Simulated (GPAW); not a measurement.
# Settings that the conductance of a Co chain with one bond drawn out by 1.4 Å needs, part 6 of 6

Wanted: a convergence study of zero-bias transport through a Co chain with one bond drawn out by 1.4 Å, with run times.

GPAW 26.7.0; GPAW LCAO, PAW setups; Landauer transmission from Green's functions with principal layers (ASE), zero bias.

So far, conductance (G₀): step 2 (base settings) 0.494; step 14 (grid spacing 0.3 Å) 0.506; step 15 (grid spacing 0.26 Å) 0.494; step 20 (k-points along the lead 2) 0.566; step 21 (k-points along the lead 4) 0.488.

**23. Varying the k-points along the lead: lead_nz = 30**

Input file run.py:

```python
import json
import numpy as np
from ase import Atoms
from ase.transport.calculators import TransportCalculator
from gpaw import GPAW, FermiDirac
from gpaw.lcao.tools import get_lcao_hamiltonian
from scipy.linalg import eigh

# The junction with lead layers at both ends, along the third cell vector
device = Atoms(
    ['Co', 'Co', 'Co', 'Co', 'Co', 'Co', 'Co', 'Co', 'Co', 'Co'],
    positions=[
        [4.50000, 4.50000, 1.07500],
        [4.50000, 4.50000, 3.22500],
        [4.50000, 4.50000, 5.37500],
        [4.50000, 4.50000, 7.52500],
        [4.50000, 4.50000, 9.67500],
        [4.50000, 4.50000, 13.22500],
        [4.50000, 4.50000, 15.37500],
        [4.50000, 4.50000, 17.52500],
        [4.50000, 4.50000, 19.67500],
        [4.50000, 4.50000, 21.82500]],
    cell=[[9.0, 0.0, 0.0], [0.0, 9.0, 0.0], [0.0, 0.0, 22.9]],
    pbc=True,
    magmoms=[2.0, 2.0, 2.0, 2.0, 2.0, 2.0, 2.0, 2.0, 2.0, 2.0])

# One principal layer of the lead: the first 3 atoms of the device
lead = Atoms(
    ['Co', 'Co', 'Co'],
    positions=[
        [4.50000, 4.50000, 1.07500],
        [4.50000, 4.50000, 3.22500],
        [4.50000, 4.50000, 5.37500]],
    cell=[[9.0, 0.0, 0.0], [0.0, 9.0, 0.0], [0.0, 0.0, 6.45]],
    pbc=True,
    magmoms=[2.0, 2.0, 2.0])

settings = dict(mode='lcao', basis='szp(dzp)', xc='LDA', h=0.18,
                occupations=FermiDirac(0.1), maxiter=250,
                mixer=dict(beta=0.05, nmaxold=8, weight=100.0),
                convergence=dict(density=0.0001))
energies = np.arange(-2, 2 + 1e-9, 0.05)
eta = 0.0001
n1, n2 = 1, 1
# k and -k transmit alike, so half of the mesh across the current serves
mesh = [(i, j) for i in range(n1) for j in range(n2) if (i, j) <= (-i % n1, -j % n2)]
weights = np.array([1 if (i, j) == (-i % n1, -j % n2) else 2 for i, j in mesh]) / (n1 * n2)

# [... helper functions left out ...]
fermi_lead = ground_state(lead, (1, 1, 30), 'lead.txt')
fermi_device = ground_state(device, (1, 1, 4), 'device.txt')
# [... loop over the mesh left out, but for ...]
        # Shift the lead onto the potential of the device's first layer
        shift = ((H[:, 0, 0] - H0[:, 0, 0]) / S0[0, 0]).real.mean()
# [...]
kT = 8.617333e-5 * 300
bias = [0.1, 0.2, 0.5, 1.0, 1.5, 2.0]
# [... integrals and printing left out ...]
```

On the command line:

```sh
OMP_NUM_THREADS=1 OPENBLAS_NUM_THREADS=1 python run.py
```

The program printed:

```text
basis functions: device 90, principal layer 27
Fermi level: lead -0.6731 eV, device -0.8117 eV; lead shifted by 0.0190 eV
largest coupling past the next layer 3.42e-05 eV, largest misfit of the first layer 0.082 eV
  E-E_F (eV)   T up        T down      [channel counts left out]
    -2.000    5.7369e-01  5.5523e-01
    -1.950    5.7150e-01  5.6178e-01
    -1.900    5.7079e-01  5.6824e-01
[...]
1.950    4.2018e-01  3.6107e-01
     2.000    4.1810e-01  3.6569e-01
conductance at 300 K: 0.49363 G0 a cell; thermopower 0.5348 uV/K
current from the zero-bias T(E) at 0.1 V: 3.8244 uA
current from the zero-bias T(E) at 0.2 V: 7.6472 uA
current from the zero-bias T(E) at 0.5 V: 19.081 uA
current from the zero-bias T(E) at 1.0 V: 37.731 uA
current from the zero-bias T(E) at 1.5 V: 54.857 uA
current from the zero-bias T(E) at 2.0 V: 70.643 uA
```

Run time: 70 s. Hardware: 1 thread of Arm Neoverse V2, shared host; peak memory 1.3 GiB.

Each spin. The transmission, zone mean by energy, zero at the Fermi level:

| energy (eV) | T, spin up | T, spin down |
| --- | --- | --- |
| -2.0000 | 0.574 | 0.555 |
| -1.7500 | 0.580 | 0.589 |
| -1.5000 | 0.623 | 0.613 |
| -1.3500 | 0.637 | 0.620 |
| -1.2500 | 0.616 | 0.624 |
| -1.0000 | 0.449 | 0.639 |
| -0.7500 | 0.402 | 0.622 |
| -0.5000 | 0.422 | 0.599 |
| -0.2500 | 0.436 | 0.568 |
| 0.0000 | 0.445 | 0.542 |
| 0.2500 | 0.451 | 0.506 |
| 0.5000 | 0.453 | 0.401 |
| 0.5500 | 0.454 | 0.365 |
| 0.7500 | 0.453 | 0.141 |
| 1.0000 | 0.450 | 0.175 |
| 1.2500 | 0.444 | 0.242 |
| 1.5000 | 0.437 | 0.297 |
| 1.7500 | 0.428 | 0.338 |
| 2.0000 | 0.418 | 0.366 |

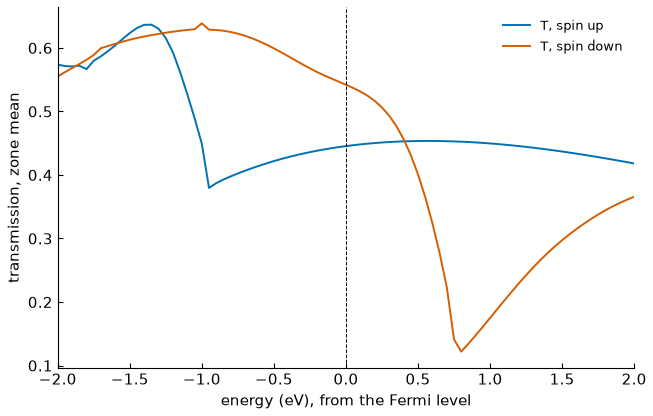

Transmission, zone mean against energy.

The conductance equals that of the base run to 0.2 %.

**24. Convergence in the k-points along the lead**

The runs and the base run on one axis.

This step: convergence of the conductance (GPAW 26.7.0).

Table of conductance by k-points along the lead:

| k-points along the lead | conductance (G₀) |
| --- | --- |
| 2.0 | 0.566 |
| 4.0 | 0.488 |
| 8.0 | 0.494 |
| 18.0 | 0.494 |
| 30.0 | 0.494 |

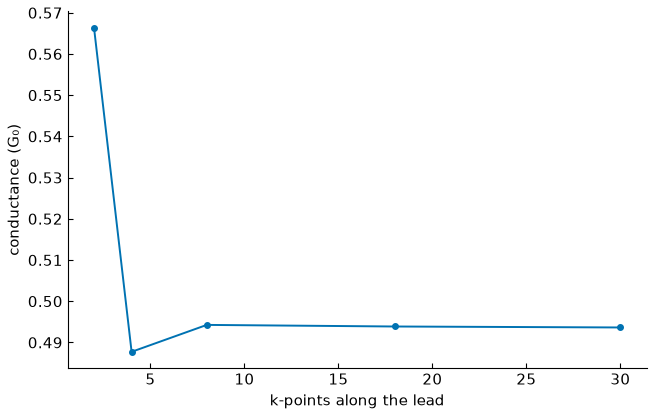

Conductance against k-points along the lead.

**25. Summary of results**

```json
{"conductance at the base settings": "0.494 G₀", "range over the lead periods between scatterer and principal layer (0 to 6)": "0.486 to 0.501 G₀", "range over the width of the vacuum box (5 to 13 Å)": "0.477 to 0.495 G₀", "range over the grid spacing (0.14 to 0.3 Å)": "0.494 to 0.506 G₀", "range over the k-points along the lead (2 to 30)": "0.488 to 0.566 G₀"}
```

What this shows: At the base settings the conductance, averaged at 300 K, is 0.494 G₀. In the lead periods between scatterer and principal layer, no value tried moves the conductance by 3 %. In the width of the vacuum box, 6 Å already gives the conductance within 3 % of the finest value tried; currents at finite bias may need more. In the grid spacing, no value tried moves the conductance by 3 %. In the k-points along the lead, 4 already gives the conductance within 3 % of the finest value tried; currents at finite bias may need more. T is read at the junction's Fermi level after the lead is aligned to it, so the test of the lead's mesh is blind to a shift of the lead's own level, and the junction's own mesh wasn't varied. Over the ranges tried, the k-points along the lead moves it most, counted as a ratio. The geometry was built from estimated bond lengths and not relaxed, so the numbers describe this model structure. The moments started parallel, and no other order was tried; chains of Cr or Mn atoms, among others, may prefer antiparallel neighbours. An evenly spaced straight chain is an idealisation: free chains tend to dimerise, zigzag or, where a band edge lies near the Fermi level, turn magnetic. The currents use the zero-bias T(E) throughout, which holds only while the bias is small against the distance to the nearest feature. One magnetic start was tried; another order may lie lower. The thermopower isn't quoted: it samples T(E) farther from the Fermi level than the conductance does, and the energy grid wasn't tested for it.

[Logs are printed without paths, hosts, clocks, repeated set-up lines and the standing remarks that a program may print on its own settings, such as how far it seeks lower states.]

[Hosts, paths, dates, database ids (printed as entryN), source tags and the programs' standing remarks are cut or masked in the printed files.]
